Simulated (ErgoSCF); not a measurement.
**Na2F2 ((NaF)2 ring) at 6 levels**

Wanted: a comparison of 6 runs (HF/STO-3G, HF/3-21G, HF/def2-SVP, PBE0/def2-SVP, SVWN5/cc-pVDZ, CAM-B3LYP/6-311+G**) of Na2F2 ((NaF)2 ring). 

Program for the calculation: ErgoSCF 3.8.

**1. The system as given**

Na2F2 has 4 atoms, charge 0, and is taken as a singlet. Geometry: a GFN2-xTB relaxation, a rough one for these elements and not checked as a minimum.

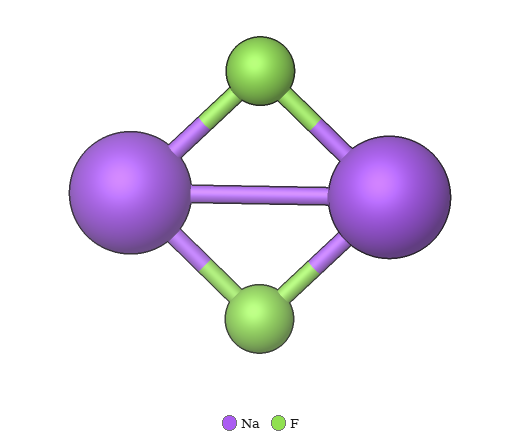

The structure, seen from a chosen angle (sodium purple, fluorine green).

**2. The energy at HF/STO-3G (run 1)**

Contents of input.xyz:

```xyz
4

Na    -0.017610    -1.279400     0.488060
F     -0.971020     0.329810     0.828180
Na     0.016820     1.278550    -0.487270
F      0.971810    -0.328960    -0.828980
```

Contents of job.ego:

```
# F2Na2
set_nthreads(1)
molecule "input.xyz"
scf.max_number_of_iterations = 120
scf.output_mulliken_pop = 1
basis = "STO-3G"
charge = 0
scf.use_diagonalization = 1
tmpdir = "."
run "HF"
```

The basis set STO-3G is read from a file made from the Basis Set Exchange's data (not shown).

Command:

```sh
ergo job.ego
```

Log:

```text
[...]
INSC SCF_general constructor, number of basis functions: 28
[...]
INSC Energy   1 =       -441.60714546690
[...]
INDE E_LUMO =          0.52319910256
[...]
INSC Energy  10 =       -515.85568329335  ( diff     -0.000000000004434 )
[...]
RESC CONVERGED after  10 iterations.
RESC FINAL ENERGY:       -515.85568329335
[...]
INSC SCF: dipole_moment_x [atomic units] =      -0.00245980
INSC SCF: dipole_moment_y [atomic units] =      -0.00319334
INSC SCF: dipole_moment_z [atomic units] =       0.00279994
[...]
```

Wall time 1.4 s (1 thread of Arm Neoverse V2, shared host); peak memory 0.26 GiB.

**3. The energy at HF/3-21G (run 2)**

Contents of mol.xyz:

```xyz
4
F2Na2
Na    -0.017610    -1.279400     0.488060
F     -0.971020     0.329810     0.828180
Na     0.016820     1.278550    -0.487270
F      0.971810    -0.328960    -0.828980
```

Contents of ergo.in:

```
set_nthreads(1)
scf.max_number_of_iterations = 120
scf.output_mulliken_pop = 1
basis = "3-21G"
tmpdir = "."
scf.use_diagonalization = 1
molecule "mol.xyz"
run "HF"
```

The basis set 3-21G is read from a file made from the Basis Set Exchange's data (not shown).

Command:

```sh
ergo ergo.in
```

Log:

```text
[...]
INSC SCF_general constructor, number of basis functions: 44
[...]
INSC Energy   1 =       -330.98059710519
[...]
INDE E_LUMO =          0.02244894137
[...]
INSC Energy  16 =       -519.66500544376  ( diff     -0.000000000000341 )
[...]
RESC CONVERGED after  16 iterations.
RESC FINAL ENERGY:       -519.66500544376
[...]
INSC SCF: dipole_moment_x [atomic units] =      -0.00241674
INSC SCF: dipole_moment_y [atomic units] =      -0.00275922
INSC SCF: dipole_moment_z [atomic units] =       0.00244173
[...]
```

Wall time 2.5 s (1 thread of Arm Neoverse V2, shared host); peak memory 0.26 GiB.

**4. A single-point energy at HF/def2-SVP (run 3)**

Contents of input.ego:

```
# F2Na2, HF
set_nthreads("env")
scf.output_mulliken_pop = 1
basis = "def2-SVP"
tmpdir = "."
scf.max_number_of_iterations = 120
scf.use_diagonalization = 1
molecule_inline Angstrom
Na      -0.017610      -1.279400       0.488060
F       -0.971020       0.329810       0.828180
Na       0.016820       1.278550      -0.487270
F        0.971810      -0.328960      -0.828980
EOF
run "HF"
```

The basis set def2-SVP is read from a file made from the Basis Set Exchange's data (not shown).

Command:

```sh
ergo input.ego
```

Log:

```text
[...]
INSC SCF_general constructor, number of basis functions: 58
[...]
INSC Energy   1 =       -266.18599453873
[...]
INDE E_LUMO =          0.03266784972
[...]
INSC Energy  16 =       -522.45399976687  ( diff     -0.000000000011141 )
[...]
RESC CONVERGED after  16 iterations.
RESC FINAL ENERGY:       -522.45399976687
[...]
INSC SCF: dipole_moment_x [atomic units] =      -0.00248905
INSC SCF: dipole_moment_y [atomic units] =      -0.00304693
INSC SCF: dipole_moment_z [atomic units] =       0.00261489
[...]
```

Wall time 10 s (1 thread of Arm Neoverse V2, shared host); peak memory 0.26 GiB.

Runs 4 to 5 aren't shown in full; the table further down has their settings and results.

**5. The energy at CAM-B3LYP/6-311+G(d,p) (run 6)**

Contents of input.ego:

```
set_nthreads(1)
molecule_inline
Na -0.03327808 -2.41771560 0.92229973
F  -1.83496186 0.62325057 1.56503338
Na 0.03178519 2.41610934 -0.92080685
F  1.83645475 -0.62164431 -1.56654516
EOF
scf.max_number_of_iterations = 120
scf.use_diagonalization = 1
tmpdir = "."
XC.angint = 41
XC.radint = 1e-11
XC.sparse_mode = 0
scf.output_mulliken_pop = 1
basis = "6-311+G**"
run "Camb3lyp"
```

The basis set 6-311+G** is read from a file made from the Basis Set Exchange's data (not shown).

Command:

```sh
ergo input.ego
```

Log:

```text
[...]
INSC SCF_general constructor, number of basis functions: 104
[...]
INSC Energy   1 =       -254.39683024130
[...]
INDE E_LUMO =         -0.00975073568
[...]
INSC Energy  18 =       -524.43432868543  ( diff     -0.000000000001137 )
[...]
RESC CONVERGED after  18 iterations.
RESC FINAL ENERGY:       -524.43432868543
[...]
INSC SCF: dipole_moment_x [atomic units] =      -0.00248810
INSC SCF: dipole_moment_y [atomic units] =      -0.00271575
INSC SCF: dipole_moment_z [atomic units] =       0.00252982
[...]
```

Run time: 52 s. Hardware: 1 thread of Arm Neoverse V2, shared host; peak memory 0.26 GiB.

**6. The series**

```
run                level  integration grid  radint  energy (Eh)  dipole moment (D)  wall time
  1            HF/STO-3G                 –       –  -515.855683               0.01      1.4 s
  2             HF/3-21G                 –       –  -519.665005               0.01      2.5 s
  3          HF/def2-SVP                 –       –  -522.454000               0.01       10 s
  4        PBE0/def2-SVP             Turbo   1e-11  -523.749804               0.01       12 s
  5        SVWN5/cc-pVDZ             Turbo   1e-11  -521.475449               0.01       40 s
  6  CAM-B3LYP/6-311+G**             Turbo   1e-11  -524.434329               0.01       52 s
```

**7. Results**

```
            quantity          value
 run 6: total energy  -524.43433 Eh
run 6: dipole moment         0.01 D
```

Totals of different functionals can't be ranked against each other. In run 1 the basis is minimal, so the values are rough. All runs together took 2 min, the longest 52 s.
